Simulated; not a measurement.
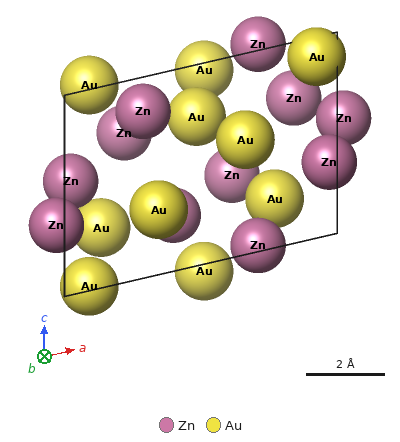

The structure as given in the input (spheres-only view of the cell of the calculation, along the b axis). An atom can appear more than once, as a periodic image.

Run report: ZnAu, density-of-states calculation

System: ZnAu (P1, 16 atoms in the cell).
Method: DFT PBE, scalar-relativistic, plane waves, PAW, no spin polarisation.

The structure was built on a prototype by a generator; it need not be a known phase. It belongs to a series of runs on one base structure; here: elements placed on the bcc lattice at random, relaxed.

## The program's output
```
scf.n_extra_bands = 8 over 124 filled bands (N_el = 248.0): the run solves 132 bands
Engine: dft, aarch64-unknown-linux-gnu
Pseudopotentials: kind: paw
Pseudopotential: Zn, paw, valence charge 12, recommended cutoff 420 eV (normal), Zn.paw
Pseudopotential: Au, paw, valence charge 19, recommended cutoff 420 eV (normal), Au.paw
Functional definition: PBE
  parameter kappa = 0.804
  parameter beta = 0.06672455060314922
  exchange = pbe_x(kappa = kappa, mu = beta*pi^2/3)
  correlation = pbe_c(beta = beta)
Crystal: 16 atoms, lattice volume = 263.645 Å³
Basis set: ecut = 420 eV, 5149 PW (Γ), exchange–correlation on 100×100×72 points (8 copies of the dense FFT grid, shifted against one another)
Bands: 132, of which v1, the nominal top of the filled ones, is band 124 counted from 1 (123 counted from 0)
Symmetry: 1 space group operations
Space group: P1 (ITA 1), of the structure as read, at distance tolerance 6.4e-5 Å
k-points: 88 of 175 (time reversal used)
Non-local potential: Zn, projectors of the file, l = 0: 2, l = 1: 2, l = 2: 3, l = 3: 1
Non-local potential: Au, projectors of the file, l = 0: 3, l = 1: 2, l = 2: 2, l = 3: 1
PAW form: soft (Blöchl's): semilocal exchange-correlation on the pseudo side does not see the compensation charge
PAW one-centre angular grid: Zn, 590 points (default); XC on 64 Gauss nodes
PAW one-centre angular grid: Au, 590 points (default); XC on 64 Gauss nodes
Initial density: superposition of atomic densities (neutral atoms: chi_scale 0, normalization atom), corrected by the library's trained network
Initial wavefunctions: pseudopotential atomic-orbital guess
Functional: x = pbe(κ = 0.804, μ = 0.2195149727645171), c = pbe(β = 0.06672455060314922)
SCF iter   1: F=—  HF=-131749.778107 eV  |F-HF|=—  |Δ(HF+E_count)|=         —  Δρ=2.42e-3  dr2=1.26e-2  ethr=1.77e-3  ⟨swp⟩=5.1  Hψ=38465  notcnv=0
preconditioner: auto → Kerker (q_TF=auto, 2.701 Å⁻¹)  [metal: Δε(μ)=0.013 eV  Ē_g=7.581 eV  σ=0.100 eV  W_gap=0.07  n_scr=84 (ndim 8)  ℏωp=31.0 eV  f_vac=0.000  D(μ)=3.55/eV (n_scr^D=16)]
SCF iter   2: F=—  HF=-131749.790082 eV  |F-HF|=—  |Δ(HF+E_count)|=   1.20e-2  Δρ=1.43e-3  dr2=5.15e-3  ethr=5.09e-6  ⟨swp⟩=2.5  Hψ=23955  notcnv=0
SCF iter   3: F=—  HF=-131749.790917 eV  |F-HF|=—  |Δ(HF+E_count)|=   8.36e-4  Δρ=6.83e-4  dr2=1.50e-3  ethr=2.08e-6  ⟨swp⟩=2.0  Hψ=19514  notcnv=0
SCF iter   4: F=—  HF=-131749.790406 eV  |F-HF|=—  |Δ(HF+E_count)|=   5.11e-4  Δρ=2.28e-4  dr2=1.94e-4  ethr=6.06e-7  ⟨swp⟩=2.0  Hψ=19459  notcnv=0
SCF iter   5: F=—  HF=-131749.790372 eV  |F-HF|=—  |Δ(HF+E_count)|=   3.43e-5  Δρ=8.55e-5  dr2=5.11e-5  ethr=7.81e-8  ⟨swp⟩=2.0  Hψ=19281  notcnv=0
SCF iter   6: F=—  HF=-131749.790716 eV  |F-HF|=—  |Δ(HF+E_count)|=   3.45e-4  Δρ=2.35e-5  dr2=2.83e-6  ethr=2.06e-8  ⟨swp⟩=2.0  Hψ=17543  notcnv=0
SCF iter   7: F=—  HF=-131749.790717 eV  |F-HF|=—  |Δ(HF+E_count)|=   4.14e-7  Δρ=2.08e-5  dr2=8.62e-7  ethr=1.14e-9  ⟨swp⟩=2.0  Hψ=19491  notcnv=0
SCF iter   8: F=—  HF=-131749.790717 eV  |F-HF|=—  |Δ(HF+E_count)|=   2.59e-7  Δρ=1.09e-5  dr2=2.51e-7  ethr=3.48e-10  ⟨swp⟩=2.0  Hψ=19538  notcnv=0
SCF iter   9: F=-131749.790716 eV  HF=-131749.790716 eV  |F-HF|=3.51e-8  |Δ(HF+E_count)|=   9.91e-8  Δρ=3.36e-6  dr2=4.25e-8  ethr=4.03e-11  ⟨swp⟩=11.0  Hψ=86194  notcnv=0
SCF 1 converged in 9 iterations: F = -131749.790716 eV  dr2 = 4.25e-8
  greatest PAW one-centre occupation: 1.000 electrons in one spin orbital (limit 2), on the Au atom at site 15 (counted from 0), in its partial waves of l = 0
```

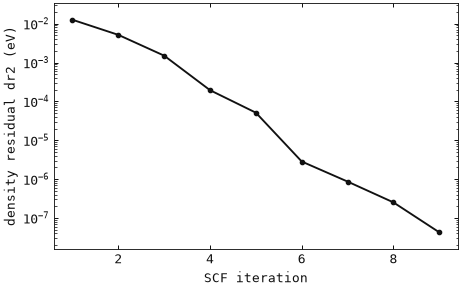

Convergence of the self-consistent field: density residual dr2 against the SCF iteration. The residual falls at every step.

```
SCF converged after 9 iterations
Free energy (F): -131749.790716 eV
Harris-Foulkes:  -131749.790716 eV  (|F-HF|=3.51e-8)
Internal energy: -131749.772914 eV  (E = F + TS)
E sigma→0 (E₀):  -131749.781815 eV
Entropy (-TS):   -0.017803 eV (-1.113 meV/atom)
Fermi energy:    15.836189 eV
--- Per-component energies (eV) ---
  E_band       = -1595.277289
  E_kinetic    = 5879.828572
  E_local      = -27251.153261  (includes V_loc(G=0)·N_el)
  E_nonlocal   = 5485.623892
  E_hartree    = 11480.902696
  E_xc         = -2924.077596
  E_vxc        = -2621.014131  (∫ρ·V_xc dr)
  E_paw        = -92264.776514  (= ΣΔE_a)
  E_vpaw       = -6050.371494  (= ΣTr[D̂ρ^β])
  E_aug_tail   = 0.008237  (compensation charges beyond the density's cutoff)
  E_ewald      = -32156.128941
  E_smearing   = -0.017803  (= −TS)
  E_closure    = 0.000000  (closes the sum)
  Σ components = -131749.790716   (vs F -131749.790716, Δ=0.00e0)
--- Forces (eV/Å), atoms counted from 1 ---
  atom   1  Zn     0.00870830     0.00808455    -0.00268288
  atom   2  Zn    -0.02160516    -0.01653637     0.00277913
  atom   3  Zn     0.01287559     0.01009235     0.02380605
  atom   4  Zn     0.01801835     0.03535347     0.00061980
  atom   5  Zn    -0.00616113     0.01799003     0.00045463
  atom   6  Zn    -0.01674736    -0.00657530    -0.00663916
  atom   7  Zn     0.01157280    -0.00179096    -0.00204870
  atom   8  Zn     0.01555549    -0.01629486    -0.00335616
  atom   9  Au    -0.01142662    -0.01181531    -0.02646554
  atom  10  Au    -0.03461391    -0.00283558    -0.00878080
  atom  11  Au     0.00956531    -0.01020361    -0.00930824
  atom  12  Au     0.03331109     0.00781562    -0.01071208
  atom  13  Au    -0.00107183    -0.00826555    -0.00877383
  atom  14  Au    -0.01377473    -0.00116627     0.05270136
  atom  15  Au     0.00055279     0.00385403     0.01428970
  atom  16  Au    -0.00481769    -0.00769484    -0.01589380
  max |Σ_I F_I| component: 5.87e-5 eV/Å
--- Stress (GPa, compression-positive) ---
       -0.612630      -0.132046      -0.353891
       -0.132046      -0.072797      -0.208063
       -0.353891      -0.208063       0.259743
  P = ⅓ Tr σ = -0.1419 GPa (-1.419 kbar)
--- Band table (eV; the first three rows and the last of 88) ---
  k-point 0: bands = ["-90.2836", "-90.2430", "-90.2156", "-90.1784", "-90.1669", "-90.1654", "-90.1460", "-90.0853", "-41.7388", "-41.7163", "-41.7144", "-41.6908", "-41.6817", "-41.6731", "-41.6565", "-41.6517", "-41.6466", "-41.6395", "-41.6303", "-41.6288", "-41.6157", "-41.6078", "-41.6014", "-41.5946", "-41.5928", "-41.5750", "-41.5704", "-41.5532", "-41.5391", "-41.5346", "-41.4954", "-41.4943", "5.7133", "7.8146", "7.8488", "7.8798", "7.9300", "7.9459", "7.9874", "8.0180", "8.0465", "8.0887", "8.0997", "8.1231", "8.1465", "8.1749", "8.1794", "8.2050", "8.2313", "8.2744", "8.2833", "8.3164", "8.3309", "8.3590", "8.3856", "8.3994", "8.4082", "8.4343", "8.4436", "8.4738", "8.4853", "8.5205", "8.5361", "8.5515", "8.5575", "8.5663", "8.5965", "8.6290", "8.6458", "8.6498", "8.6691", "8.6894", "8.7345", "9.0111", "9.1209", "9.2004", "9.3562", "9.5590", "9.6065", "9.7977", "10.0601", "10.1177", "10.1507", "10.2134", "10.4000", "10.4515", "10.4773", "10.5860", "10.6481", "10.7042", "10.7490", "10.8047", "10.8444", "10.8727", "11.0463", "11.0651", "11.1370", "11.1930", "11.2858", "11.3968", "11.4484", "11.6308", "11.6909", "11.7666", "11.7899", "11.8481", "11.9496", "11.9798", "12.0128", "12.0410", "12.1935", "12.2677", "12.3226", "12.4521", "12.5121", "12.6609", "12.9034", "13.6372", "13.9327", "14.2692", "14.4036", "14.4607", "14.8496", "15.2914", "15.6478", "15.8198", "16.3510", "16.8596", "17.6565", "18.3339", "19.2707", "19.5221"]
  k-point 1: bands = ["-90.2836", "-90.2430", "-90.2156", "-90.1784", "-90.1669", "-90.1654", "-90.1460", "-90.0853", "-41.7388", "-41.7163", "-41.7144", "-41.6909", "-41.6817", "-41.6740", "-41.6564", "-41.6521", "-41.6475", "-41.6392", "-41.6303", "-41.6263", "-41.6155", "-41.6080", "-41.6014", "-41.5950", "-41.5921", "-41.5757", "-41.5705", "-41.5528", "-41.5398", "-41.5343", "-41.4957", "-41.4943", "5.8513", "7.8157", "7.8409", "7.8981", "7.9532", "7.9714", "8.0100", "8.0295", "8.0572", "8.0840", "8.1126", "8.1328", "8.1383", "8.1829", "8.2114", "8.2358", "8.2576", "8.2822", "8.2893", "8.3212", "8.3424", "8.3598", "8.3796", "8.3987", "8.4078", "8.4285", "8.4508", "8.4750", "8.4846", "8.5152", "8.5396", "8.5481", "8.5572", "8.5818", "8.5963", "8.6202", "8.6358", "8.6396", "8.6696", "8.7087", "8.7364", "8.9717", "9.0845", "9.2435", "9.3870", "9.4641", "9.7151", "9.8150", "9.9816", "10.0843", "10.1538", "10.2173", "10.3414", "10.4054", "10.4707", "10.5422", "10.6086", "10.6963", "10.7409", "10.7835", "10.8337", "10.8814", "10.9511", "11.0518", "11.1569", "11.2119", "11.3496", "11.4062", "11.4948", "11.5887", "11.6720", "11.7489", "11.7904", "11.8524", "11.8760", "11.9796", "12.0310", "12.0858", "12.2036", "12.2368", "12.2832", "12.4097", "12.5077", "12.6745", "12.9048", "13.0236", "13.7144", "14.0300", "14.2150", "14.3338", "14.5030", "15.8273", "16.2261", "16.4431", "16.7818", "17.1919", "17.4576", "17.9469", "18.3186", "18.5247"]
  k-point 2: bands = ["-90.2836", "-90.2430", "-90.2156", "-90.1784", "-90.1669", "-90.1654", "-90.1460", "-90.0853", "-41.7388", "-41.7163", "-41.7145", "-41.6909", "-41.6816", "-41.6759", "-41.6564", "-41.6529", "-41.6485", "-41.6392", "-41.6303", "-41.6216", "-41.6145", "-41.6083", "-41.6013", "-41.5953", "-41.5905", "-41.5788", "-41.5700", "-41.5518", "-41.5410", "-41.5338", "-41.4964", "-41.4943", "6.2535", "7.8429", "7.8650", "7.9320", "7.9663", "8.0114", "8.0413", "8.0649", "8.0804", "8.1006", "8.1167", "8.1473", "8.1628", "8.2161", "8.2299", "8.2414", "8.2670", "8.2992", "8.3133", "8.3325", "8.3466", "8.3760", "8.3848", "8.4001", "8.4178", "8.4252", "8.4519", "8.4707", "8.4830", "8.5104", "8.5267", "8.5551", "8.5614", "8.5773", "8.5948", "8.6139", "8.6225", "8.6352", "8.6662", "8.7081", "8.7497", "8.9207", "9.0357", "9.1099", "9.3767", "9.5743", "9.6909", "9.8237", "9.9694", "10.0515", "10.1214", "10.2106", "10.2946", "10.3573", "10.4267", "10.4908", "10.5759", "10.6734", "10.6870", "10.7289", "10.8093", "10.8873", "10.9272", "11.0390", "11.1443", "11.1993", "11.2987", "11.4224", "11.4537", "11.5234", "11.6483", "11.6738", "11.7167", "11.8066", "11.8240", "11.9234", "11.9707", "12.0295", "12.1241", "12.2477", "12.3038", "12.3586", "12.4045", "12.5301", "12.9601", "13.1506", "13.3017", "13.4976", "14.2275", "14.3180", "14.6463", "15.3436", "15.8480", "16.2479", "16.8892", "17.1125", "17.4104", "18.3802", "18.8224", "19.0725"]
  k-point 87: bands = ["-90.2836", "-90.2430", "-90.2156", "-90.1784", "-90.1669", "-90.1654", "-90.1460", "-90.0853", "-41.7388", "-41.7163", "-41.7145", "-41.6909", "-41.6813", "-41.6777", "-41.6567", "-41.6526", "-41.6486", "-41.6395", "-41.6303", "-41.6197", "-41.6110", "-41.6085", "-41.6007", "-41.5934", "-41.5909", "-41.5838", "-41.5710", "-41.5548", "-41.5374", "-41.5337", "-41.4959", "-41.4950", "6.5198", "6.9831", "7.8620", "7.8846", "7.9067", "7.9342", "7.9687", "7.9914", "8.0297", "8.0547", "8.0796", "8.1231", "8.1554", "8.1838", "8.2254", "8.2372", "8.2547", "8.2636", "8.2804", "8.2964", "8.3379", "8.3523", "8.3696", "8.3819", "8.3988", "8.4270", "8.4412", "8.4673", "8.4914", "8.5091", "8.5213", "8.5465", "8.5527", "8.5711", "8.5855", "8.6056", "8.6232", "8.6462", "8.6820", "8.7024", "8.7176", "8.7757", "9.0656", "9.1425", "9.4102", "9.5141", "9.7040", "9.8972", "9.9806", "10.1319", "10.2216", "10.3025", "10.3612", "10.4722", "10.5243", "10.5508", "10.6391", "10.7002", "10.7801", "10.8478", "10.8847", "10.9591", "11.0134", "11.1092", "11.1427", "11.2660", "11.3431", "11.4045", "11.4834", "11.5940", "11.6626", "11.6925", "11.7776", "11.8292", "11.8738", "11.9131", "12.0279", "12.0722", "12.1363", "12.2384", "12.2765", "12.4756", "12.5140", "12.7944", "12.9647", "13.0393", "13.1957", "14.0113", "14.6621", "14.7032", "15.4231", "15.7733", "16.2398", "16.8634", "17.2150", "17.4783", "17.7291", "17.9852", "18.2005", "18.4313"]
--- Löwdin populations: 16 sites ---
  site symbol       q [e]
     0     Zn     11.2660
     1     Zn     11.2136
     2     Zn     11.2414
     3     Zn     11.2536
     4     Zn     11.2457
     5     Zn     11.2089
     6     Zn     11.2380
     7     Zn     11.2626
     8     Au     19.1674
     9     Au     19.0793
    10     Au     19.1336
    11     Au     19.1732
    12     Au     19.1253
    13     Au     19.1295
    14     Au     19.0470
    15     Au     19.0816
  spilling = 0.020699 (of n_electrons = 248.000000)
```

## File populations.tsv
```
# site	symbol	l	j	q
# orbitals = lowdin
# n_electrons = 248.000000
# spilling = 0.020699
0	Zn	0_4S	-	1.291990
0	Zn	2_3D	-	9.974057
1	Zn	0_4S	-	1.235627
1	Zn	2_3D	-	9.977927
2	Zn	0_4S	-	1.264925
2	Zn	2_3D	-	9.976452
3	Zn	0_4S	-	1.273980
3	Zn	2_3D	-	9.979625
4	Zn	0_4S	-	1.267807
4	Zn	2_3D	-	9.977860
5	Zn	0_4S	-	1.231896
5	Zn	2_3D	-	9.977051
6	Zn	0_4S	-	1.260965
6	Zn	2_3D	-	9.977050
7	Zn	0_4S	-	1.285400
7	Zn	2_3D	-	9.977234
8	Au	0_5S	-	1.996897
8	Au	0_6S	-	1.392011
8	Au	1_5P	-	5.998584
8	Au	2_5D	-	9.779907
9	Au	0_5S	-	1.996535
9	Au	0_6S	-	1.310679
9	Au	1_5P	-	5.998698
9	Au	2_5D	-	9.773342
10	Au	0_5S	-	1.996679
10	Au	0_6S	-	1.367402
10	Au	1_5P	-	5.998577
10	Au	2_5D	-	9.770965
11	Au	0_5S	-	1.996571
11	Au	0_6S	-	1.404843
11	Au	1_5P	-	5.998302
11	Au	2_5D	-	9.773434
12	Au	0_5S	-	1.996416
12	Au	0_6S	-	1.358432
12	Au	1_5P	-	5.998443
12	Au	2_5D	-	9.772027
13	Au	0_5S	-	1.996483
13	Au	0_6S	-	1.361354
13	Au	1_5P	-	5.998545
13	Au	2_5D	-	9.773166
14	Au	0_5S	-	1.996120
14	Au	0_6S	-	1.283780
14	Au	1_5P	-	5.998630
14	Au	2_5D	-	9.768513
15	Au	0_5S	-	1.996159
15	Au	0_6S	-	1.323480
15	Au	1_5P	-	5.998560
15	Au	2_5D	-	9.763380
```

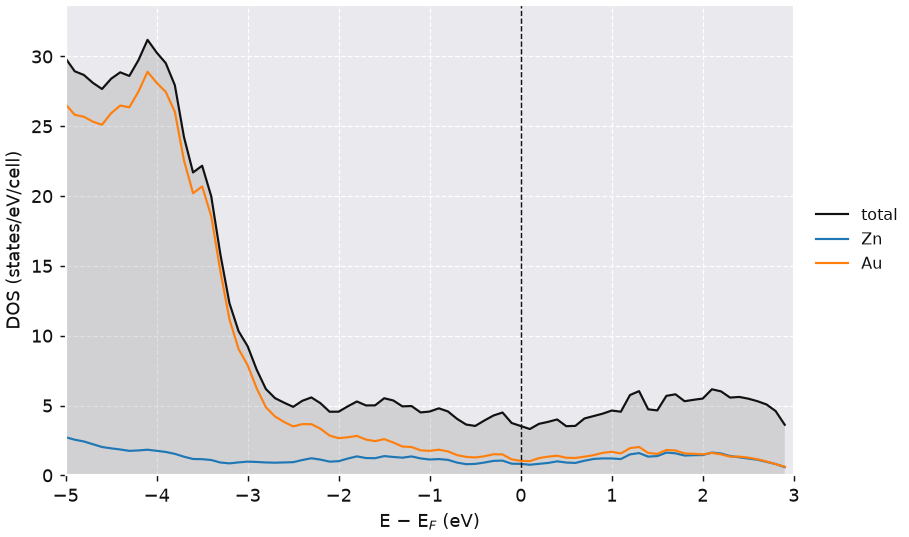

Density of states (projected on Löwdin-orthogonalised atomic shells), with energies from the Fermi level. There are states at the Fermi level: a metal at this level of theory.

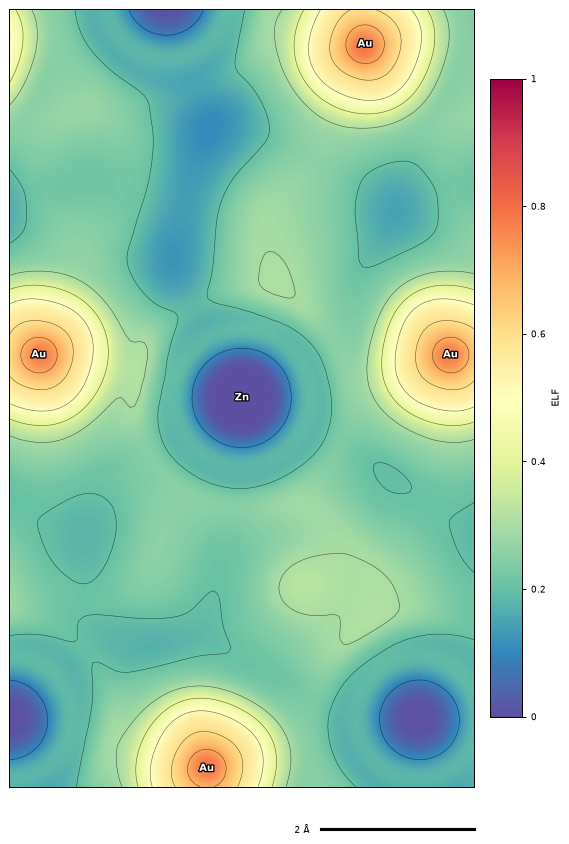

Electron localisation function on the (011̄) plane of the conventional cell. Zn–Au (2.70 Å): the ELF is about 0.30 at the midpoint; no shared electron pair. Zn–Au (2.70 Å): the ELF is about 0.30 at the midpoint; no shared electron pair. Zn–Au (2.78 Å): the ELF is about 0.25 at the midpoint (no localised pair between them). The strong features right at Au lie inside the PAW spheres (semicore, d or f shells) and say nothing about bonding. The fields are those of the smooth PAW valence density.

The run was set up as follows.

## Input file
```yaml
crystal:
  lattice:
    - [7.198981, -0.19572, 0.699261]
    - [-0.187409, 7.157962, 0.820289]
    - [0.629796, 0.75824, 5.272054]
  atoms:
    - { symbol: Zn, position: [0.9706143988, 0.1104207525, 0.3631938094] }
    - { symbol: Zn, position: [0.3986338888, 0.5423838792, 0.2789976228] }
    - { symbol: Zn, position: [0.6140921839, 0.9368838131, 0.4100627643] }
    - { symbol: Zn, position: [0.7096745965, 0.3356726147, 0.0309000492] }
    - { symbol: Zn, position: [0.0226520202, 0.4189926744, 0.5656151858] }
    - { symbol: Zn, position: [0.2880088938, 0.2081485765, 0.8297191915] }
    - { symbol: Zn, position: [0.2188604913, 0.840070461, 0.7452583816] }
    - { symbol: Zn, position: [0.8401914927, 0.7295907748, 0.7227448367] }
    - { symbol: Au, position: [0.9240513445, 0.0478848235, 0.9019382544] }
    - { symbol: Au, position: [0.5115303662, 0.9065589594, 0.965668518] }
    - { symbol: Au, position: [0.0908353963, 0.4690625463, 0.0225714505] }
    - { symbol: Au, position: [0.3454140031, 0.1669544483, 0.3234621538] }
    - { symbol: Au, position: [0.1339296725, 0.7955570357, 0.300743537] }
    - { symbol: Au, position: [0.4837338334, 0.5737093892, 0.7424538972] }
    - { symbol: Au, position: [0.7700853107, 0.6473283776, 0.2442213066] }
    - { symbol: Au, position: [0.6629906975, 0.2595852462, 0.5714037252] }
basis:
  ecutwfc: 420
kpoints:
  mp_grid: { grid: [5, 5, 7] }
hamiltonian:
  xc: pbe
scf:
  occupations: { method: gaussian, width: 0.1 }
  n_extra_bands: 8
output:
  forces: true
  stress: true
  eigenvalues: true
  populations: true
  dos:
    method: { smearing: { sigma: 0.1, scheme: gaussian } }
    projected: true
    de: 0.02
  write_density: true
  write_potential: true
  elf: true
  volumetric_format: npy
```

Run as:
```bash
dft run input.yaml --threads 4 --pin off --max-ram 9216MiB --backend cpu --events-out ev --progress --plain --runs-dir out
```

## Results in brief

```tsv
quantity	value
outcome	converged
space group (tolerance 0.01 Å)	P1 (1)
electrons treated	248
free energy	−131749.7907 eV
Fermi energy	15.836 eV
gap on the k-point mesh	none (metallic)
pressure	−0.14 GPa
largest force (length of the vector)	0.054 eV/Å
hardware	4 threads of Arm Neoverse V1, 24 GiB of memory available, shared host
wall time	3.8 min (CPU time 15 min)
peak memory	2.5 GiB
```

Spin–orbit coupling is left out, which matters for Au.
